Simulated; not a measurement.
Consider WSe2 (slab).

The calculation's input:

```
crystal:
  lattice:
    - [3.242, 0.0, 0.0]
    - [-1.621, 2.8076543591, 0.0]
    - [0.0, 0.0, 32.0]
  atoms:
    - { symbol: W, position: [0.0, 0.0, 0.5] }
    - { symbol: Se, position: [0.3333333333, 0.6666666667, 0.552640625] }
    - { symbol: Se, position: [0.3333333333, 0.6666666667, 0.447359375] }
  periodic: [true, true, false]
basis:
  ecutwfc: 420
kpoints:
  mp_grid: { grid: [9, 9, 1] }
hamiltonian:
  xc: pbe
  pseudopotentials: { kind: paw, paw: { folder: soft_1 } }
  dispersion: d3bj
scf:
  occupations: { method: gaussian, width: 0.02 }
output:
  forces: true
  stress: true
  eigenvalues: true
  write_density: true
  write_potential: true
  elf: true
  volumetric_format: npy
```

Launched as:

```sh
dft run input.yaml --threads 1 --pin off --max-ram 3072MiB --backend cpu --events-out ev --progress --plain --runs-dir out
```

A point of a scan over the structure, not its minimum; PAW files of the earlier set (soft_1).

Theory: DFT PBE+D3(BJ), scalar-relativistic, plane waves, PAW.

What can the converged valence pseudo-density and electron localisation function tell about the bonding?

Answer. W–Se (2.52 Å): the density is about 0.57 e/Å³ at the midpoint; the ELF is about 0.50 at the midpoint.

Does the calculation make it a metal, or give it a gap?

Answer. It is gapped, with a Kohn–Sham gap of 1.7 eV on the k-point mesh, an upper bound to the gap of this method.

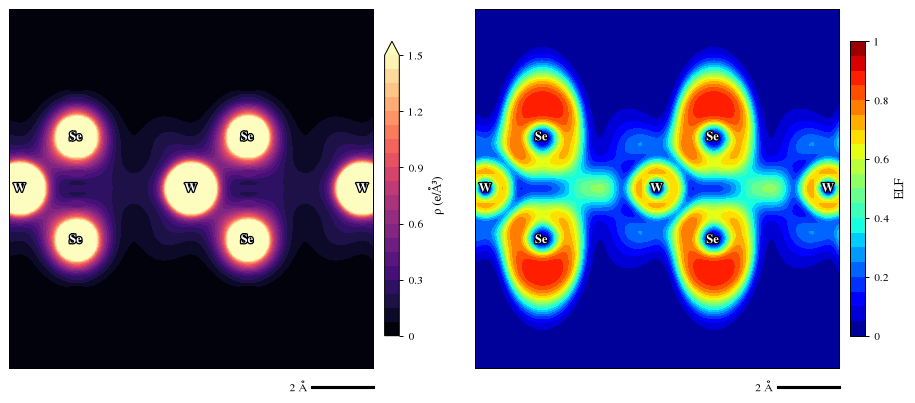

Computed valence pseudo-density and electron localisation function on the (110) plane of the calculation cell, a cut from vacuum to vacuum, in this order. 

Core electrons are frozen (PAW), and the valence fields are smoothed inside the atomic spheres.

The PBE+D3(BJ) single point behind this (3 atoms in its input) took 19 s of wall time on one thread of Arm Neoverse V2, with a peak memory of 0.46 GiB. The host was shared, and the program was a development build.
